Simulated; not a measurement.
**Single-point calculation of CmSi3**

The run: single-point calculation of CmSi3 (Pm-3m, 4 atoms in the cell). Method and program: DFT PBEsol, scalar-relativistic, plane waves, PAW, spin-polarised.

The structure was built on a prototype by a generator; it need not be a known phase. It belongs to a series of runs on one base structure; here: volume 16.227 Å³/atom. Figures and captions count atoms from 1; the log counts them from 0 in places.

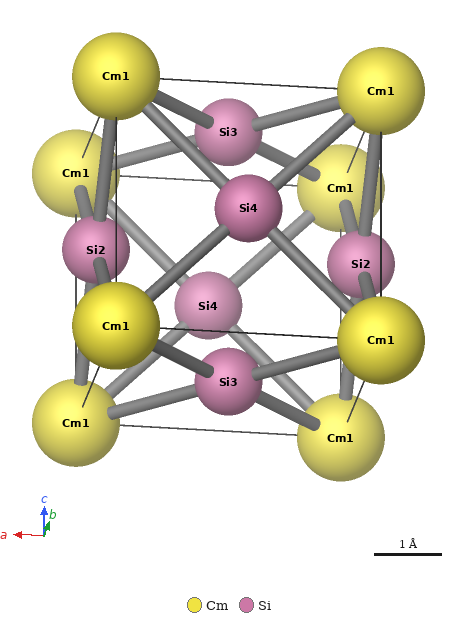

Figure 1. The structure (ball-and-stick view of the cell of the calculation, seen at an oblique angle; atoms are numbered from 1 in the order of the input).

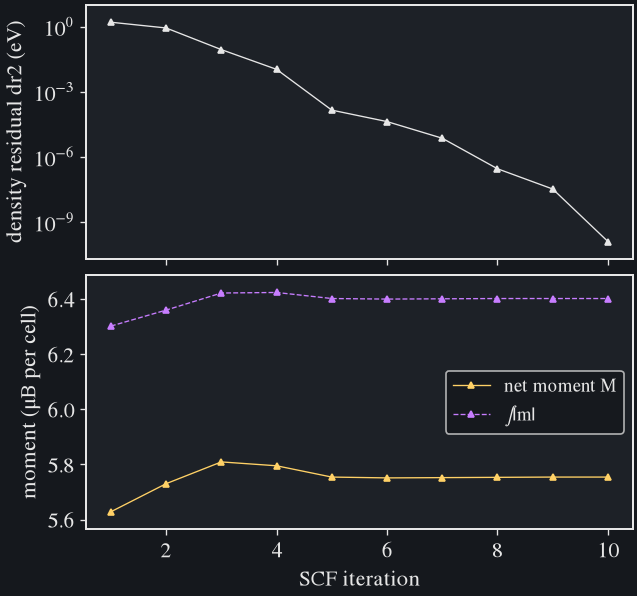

Figure 2. Convergence of the self-consistent field: density residual dr2 and magnetic moment against the SCF iteration. The residual falls at every step. The net moment goes from 5.6 to 5.8 μB per cell.

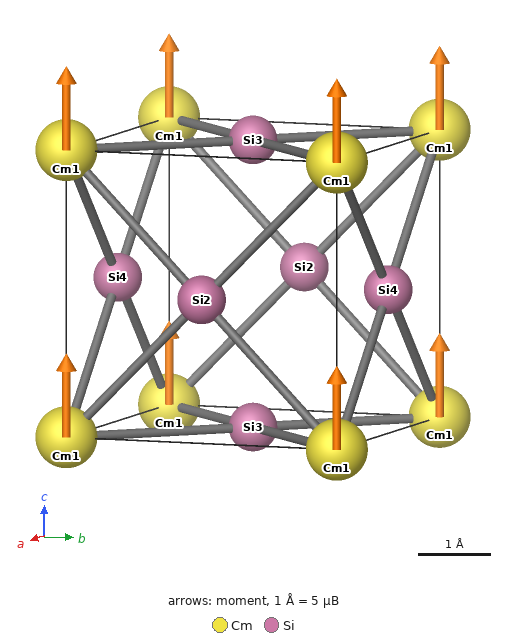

Figure 3. Magnetic moments of the sites as orange arrows (ball-and-stick view of the cell of the calculation, seen slightly off an axis; atoms are numbered from 1 in the order of the input); small moments hardly show. The run is collinear, so the axis drawn is arbitrary. Site moments: Cm1 (5.88 μB); all 3 Si atoms (−0.08 μB). They are counted near the atoms and needn't add up to the moment of the cell.

The input that produced these results follows, with the program's output.

**The input**
```yaml
crystal:
  lattice:
    - [4.0188287009, 0.0, 0.0]
    - [0.0, 4.0188287009, 0.0]
    - [0.0, 0.0, 4.0188287009]
  atoms:
    - { symbol: Cm, position: [0.0, 0.0, 0.0], spin: 6.44 }
    - { symbol: Si, position: [0.0, 0.5, 0.5] }
    - { symbol: Si, position: [0.5, 0.5, 0.0] }
    - { symbol: Si, position: [0.5, 0.0, 0.5] }
basis:
  ecutwfc: 420
  ecutrho_ratio: 4
kpoints:
  mp_grid: { grid: [8, 8, 8] }
hamiltonian:
  xc: pbesol
scf:
  occupations: { method: gaussian, width: 0.05 }
output:
  forces: true
  stress: true
  eigenvalues: true
  populations: true
magnetization:
  spin_polarized: true
```

Launch command:
```bash
dft run input.yaml --threads 4 --pin off --max-ram 8192MiB --backend cpu --events-out ev --progress --plain --runs-dir out
```

**Log**
```
Cm: projections on atomic orbitals take those of the free atom [Xe 4f14 5d10] 5f7 6s2 6p6 6d1 7s2, of charge +0.00 (hamiltonian.pseudopotentials.projection_atoms); the dataset's partial waves leave at most 1.5e-4 of an orbital's norm unspanned inside its sphere
Engine: dft, aarch64-unknown-linux-gnu
Pseudopotentials: kind: paw
Pseudopotential: Cm, paw, valence charge 18, recommended cutoff 420 eV (normal), Cm.paw
Pseudopotential: Si, paw, valence charge 4, recommended cutoff 420 eV (normal), Si.paw
Functional definition: PBEsol
  exchange = pbesol_x
  correlation = pbesol_c
Crystal: 4 atoms, lattice volume = 64.908 Å³
Basis set: ecut = 420 eV, 1309 PW (Γ), exchange–correlation on 54×54×54 points (8 copies of the dense FFT grid, shifted against one another)
Bands: 23, of which v1, the nominal top of the filled ones, is band 15 counted from 1 (14 counted from 0)
Symmetry: 48 space group operations
Space group: Pm-3m (ITA 221), of the structure as read, at distance tolerance 4.0e-5 Å
Magnetic group: BNS 221.92 (UNI 1594), of the structure as read, at distance tolerance 4.0e-5 Å
k-points: 35 of 512
Non-local potential: Cm, projectors of the file, l = 0: 3, l = 1: 2, l = 2: 2, l = 3: 3
Non-local potential: Si, projectors of the file, l = 0: 2, l = 1: 2, l = 2: 2
PAW form: soft (Blöchl's): semilocal exchange-correlation on the pseudo side does not see the compensation charge
PAW frozen core: Cm, regenerated for the run's functional, and the local potential with it (the file was generated under x = pbe(κ = 0.804, μ = 0.2195149727645171), c = pbe(β = 0.06672455060314922))
PAW frozen core: Si, regenerated for the run's functional, and the local potential with it (the file was generated under x = pbe(κ = 0.804, μ = 0.2195149727645171), c = pbe(β = 0.06672455060314922))
PAW one-centre angular grid: Cm, 590 points (default); XC on 64 Gauss nodes
PAW one-centre angular grid: Si, 110 points (default); XC on 64 Gauss nodes
Initial density: superposition of atomic densities (chi_scale 0.1, normalization cell, long waves kept (reshape's long-wave potential 0.00 eV rms))
Starting moments: Σ|m| = 6.44 μB on 1 of 4 sites
Initial wavefunctions: pseudopotential atomic-orbital guess
Functional: x = pbesol(κ = 0.804, μ = 0.12345679012345678), c = pbesol(β = 0.046)
SCF iter   1: F=—  HF=-17860.536610 eV  |F-HF|=—  |Δ(HF+E_count)|=         —  Δρ=5.61e-2 (↑5.61e-2 ↓3.04e-2)  dr2=1.58e0  dr2_m=8.96e-1  M=5.628 μB ∫|m|=6.302 μB  β_m=0.30  ethr=3.10e-3  ⟨swp⟩=6.3  Hψ=8137  notcnv=0
Mixer restart at iter 1: flushing history
preconditioner: auto → Kerker (q_TF=auto, 2.399 Å⁻¹)  [metal: Δε(μ)=0.014 eV  Ē_g=9.755 eV  σ=0.050 eV  W_gap=0.15  n_scr=18 (ndim 8)  ℏωp=24.4 eV  f_vac=0.000  D(μ)=5.26/eV (n_scr^D=56)]
spin=Collinear: Kerker preconditioning applied to the charge; magnetization (m = ρ↑ − ρ↓) channel mixes plain (no charge-response kernel on spin).
SCF iter   2: F=—  HF=-17860.180024 eV  |F-HF|=—  |Δ(HF+E_count)|=   3.57e-1  Δρ=3.41e-2 (↑3.41e-2 ↓2.01e-2)  dr2=8.59e-1  dr2_m=3.19e-1  M=5.730 μB ∫|m|=6.360 μB  β_m=0.55  ethr=3.10e-3  ⟨swp⟩=1.9  Hψ=2520  notcnv=0  defer=71
SCF iter   3: F=—  HF=-17859.841167 eV  |F-HF|=—  |Δ(HF+E_count)|=   3.39e-1  Δρ=4.19e-3 (↑4.08e-3 ↓4.19e-3)  dr2=8.68e-2  dr2_m=1.45e-3  M=5.809 μB ∫|m|=6.422 μB  β_m=0.69  ethr=2.86e-3  ⟨swp⟩=2.5  Hψ=2742  notcnv=0  defer=112
SCF iter   4: F=—  HF=-17859.822060 eV  |F-HF|=—  |Δ(HF+E_count)|=   1.91e-2  Δρ=3.04e-3 (↑3.04e-3 ↓8.66e-4)  dr2=1.07e-2  dr2_m=9.37e-4  M=5.795 μB ∫|m|=6.424 μB  β_m=0.81  ethr=2.89e-4  ⟨swp⟩=2.3  Hψ=2999  notcnv=0  defer=108
SCF iter   5: F=—  HF=-17859.821663 eV  |F-HF|=—  |Δ(HF+E_count)|=   3.97e-4  Δρ=9.22e-4 (↑9.22e-4 ↓8.50e-4)  dr2=1.42e-4  dr2_m=4.25e-4  M=5.754 μB ∫|m|=6.402 μB  β_m=0.91  ethr=3.58e-5  ⟨swp⟩=2.1  Hψ=3007  notcnv=0  defer=107
SCF iter   6: F=—  HF=-17859.821564 eV  |F-HF|=—  |Δ(HF+E_count)|=   9.94e-5  Δρ=4.58e-4 (↑4.58e-4 ↓2.73e-4)  dr2=4.22e-5  dr2_m=7.39e-5  M=5.751 μB ∫|m|=6.400 μB  β_m=0.95  ethr=4.74e-7  ⟨swp⟩=2.0  Hψ=3086  notcnv=0  defer=104
SCF iter   7: F=—  HF=-17859.821557 eV  |F-HF|=—  |Δ(HF+E_count)|=   6.52e-6  Δρ=7.05e-5 (↑7.05e-5 ↓3.50e-5)  dr2=7.23e-6  dr2_m=3.97e-7  M=5.752 μB ∫|m|=6.401 μB  β_m=0.98  ethr=1.41e-7  ⟨swp⟩=2.2  Hψ=2402  notcnv=0  defer=104
SCF iter   8: F=—  HF=-17859.821562 eV  |F-HF|=—  |Δ(HF+E_count)|=   4.96e-6  Δρ=2.71e-5 (↑1.39e-5 ↓2.71e-5)  dr2=2.84e-7  dr2_m=2.20e-7  M=5.753 μB ∫|m|=6.402 μB  β_m=0.99  ethr=2.41e-8  ⟨swp⟩=2.0  Hψ=2649  notcnv=0  defer=104
SCF iter   9: F=—  HF=-17859.821563 eV  |F-HF|=—  |Δ(HF+E_count)|=   2.55e-7  Δρ=5.01e-6 (↑3.92e-6 ↓5.01e-6)  dr2=3.32e-8  dr2_m=2.37e-9  M=5.754 μB ∫|m|=6.402 μB  β_m=0.99  ethr=9.48e-10  ⟨swp⟩=2.0  Hψ=2555  notcnv=0  defer=104
SCF iter  10: F=-17859.821563 eV  HF=-17859.821563 eV  |F-HF|=4.00e-11  |Δ(HF+E_count)|=   2.03e-8  Δρ=4.05e-7 (↑4.05e-7 ↓2.84e-7)  dr2=1.27e-10  dr2_m=4.34e-11  M=5.754 μB ∫|m|=6.402 μB  ethr=1.11e-10  ⟨swp⟩=6.7  Hψ=7097  notcnv=0
SCF 1 converged in 10 iterations: F = -17859.821563 eV  dr2 = 1.27e-10
  greatest PAW one-centre occupation: 0.994 electrons in one spin orbital (limit 2), on the Cm atom at site 0 (counted from 0), in its partial waves of l = 0
SCF converged after 10 iterations
Magnetization: 5.7539 μB (17.8770 up, 12.1230 down)
Absolute magnetization: 6.4021 μB (∫|ρ↑−ρ↓|, with the PAW one-centre terms)
Spin contamination: 0.3330 ħ² per cell (⟨S²⟩ above its minimum at these occupations)
Per-site moments (μB) at R_I (Å): [(5.875084967525642, 1.1722181735688244), (-0.08420339259370929, 1.1722181735688244), (-0.08420339259370863, 1.1722181735688244), (-0.08420339259370961, 1.1722181735688244)]
Free energy (F): -17859.821563 eV
Harris-Foulkes:  -17859.821563 eV  (|F-HF|=4.00e-11)
Internal energy: -17859.817394 eV  (E = F + TS)
E sigma→0 (E₀):  -17859.819478 eV
Entropy (-TS):   -0.004169 eV (-1.042 meV/atom)
Fermi energy:    14.165435 eV
--- Per-component energies (eV) ---
  E_band       = 120.810157
  E_kinetic    = 493.676349
  E_local      = -2033.359803  (includes V_loc(G=0)·N_el)
  E_nonlocal   = 849.510004
  E_hartree    = 815.523381
  E_xc         = -347.880002
  E_vxc        = -343.994559  (∫ρ·V_xc dr)
  E_paw        = -15195.705793  (= ΣΔE_a)
  E_vpaw       = -476.068174  (= ΣTr[D̂ρ^β])
  E_aug_tail   = 0.000020  (compensation charges beyond the density's cutoff)
  E_ewald      = -2441.927870
  E_core_change = 0.346321  (= ΣΔE_core)
  E_smearing   = -0.004169  (= −TS)
  E_closure    = -0.000000  (closes the sum)
  Σ components = -17859.821563   (vs F -17859.821563, Δ=0.00e0)
--- Forces (eV/Å), atoms counted from 1 ---
  atom   1  Cm    -0.00000000     0.00000000     0.00000000
  atom   2  Si     0.00000000     0.00000000     0.00000000
  atom   3  Si     0.00000000    -0.00000000     0.00000000
  atom   4  Si     0.00000000    -0.00000000     0.00000000
  max |Σ_I F_I| component: 3.62e-31 eV/Å
--- Stress (GPa, compression-positive) ---
       -0.207391      -0.000000       0.000000
        0.000000      -0.207391      -0.000000
        0.000000      -0.000000      -0.207391
  P = ⅓ Tr σ = -0.2074 GPa (-2.074 kbar)
--- Band table (eV; the first three rows and the last of 70) ---
  k-point 0 ↑: bands = ["-36.6061", "-6.7956", "-6.7956", "-6.7956", "1.7174", "8.6239", "8.6239", "10.6377", "10.6377", "10.6377", "11.6998", "11.6998", "11.6998", "12.1561", "12.9315", "12.9315", "12.9315", "15.2232", "15.5248", "15.5248", "15.5248", "17.5853", "17.5853"]
  k-point 1 ↑: bands = ["-36.6054", "-6.8566", "-6.7900", "-6.7900", "1.9231", "8.1476", "8.7389", "10.6172", "10.6172", "10.8083", "11.6610", "11.6970", "11.6970", "12.1405", "12.7888", "12.7888", "12.9142", "15.2343", "15.2343", "15.6274", "15.9226", "16.0350", "18.2425"]
  k-point 2 ↑: bands = ["-36.6039", "-6.9982", "-6.7763", "-6.7763", "2.5022", "7.0184", "9.0713", "10.5437", "10.5437", "11.3081", "11.5168", "11.6842", "11.6842", "12.1045", "12.4952", "12.4952", "13.1237", "14.6219", "15.0301", "15.0301", "15.8965", "17.2444", "18.5179"]
  k-point 34 ↓: bands = ["-33.3773", "-4.8720", "-4.8720", "-4.8720", "6.1729", "6.1729", "6.1729", "7.7066", "11.4947", "11.4947", "11.4947", "15.1787", "15.1787", "15.1787", "15.5056", "15.5056", "15.5056", "15.7951", "15.9717", "19.8252", "19.8252", "21.5775", "21.5775"]
--- Löwdin populations: 4 sites ---
  site symbol       q [e]    m [muB]
     0     Cm     18.7939     6.1836
     1     Si      3.6676    -0.1382
     2     Si      3.6676    -0.1382
     3     Si      3.6676    -0.1382
  spilling = 0.006776 (of n_electrons = 30.000000)
```

**File populations.tsv**
```
# site	symbol	l	j	q_up	q_dn
# orbitals = lowdin
# n_electrons = 30.000000
# spilling = 0.006776
# projection_atom_Cm: [Xe 4f14 5d10] 5f7 6s2 6p6 6d1 7s2
0	Cm	0_6S	-	0.957518	0.962148
0	Cm	0_7S	-	0.211404	0.196236
0	Cm	1_6P	-	2.961558	2.953551
0	Cm	2_6D	-	1.659789	1.497411
0	Cm	3_5F	-	6.698470	0.695787
1	Si	0_3S	-	0.597320	0.629626
1	Si	1_3P	-	1.167382	1.273288
2	Si	0_3S	-	0.597320	0.629626
2	Si	1_3P	-	1.167382	1.273288
3	Si	0_3S	-	0.597320	0.629626
3	Si	1_3P	-	1.167382	1.273288
```

**Results in brief**

| quantity | value |
| --- | --- |
| outcome | converged |
| space group (tolerance 0.01 Å) | Pm-3m (221) |
| electrons treated | 30 |
| free energy | −17859.8216 eV |
| Fermi energy | 14.165 eV |
| gap on the k-point mesh | none (metallic) |
| net moment of the cell | 5.75 μB |
| integrated absolute moment | 6.40 μB |
| pressure | −0.21 GPa |
| largest force (length of the vector) | under 0.001 eV/Å |
| hardware | 4 threads of Arm Neoverse V1, 24 GiB of memory available, shared host |
| wall time | 3.4 s (CPU time 12 s) |
| peak memory | 0.46 GiB |

**Notes**

The electronic state found may not be the lowest one. Spin–orbit coupling is left out, which matters for Cm.
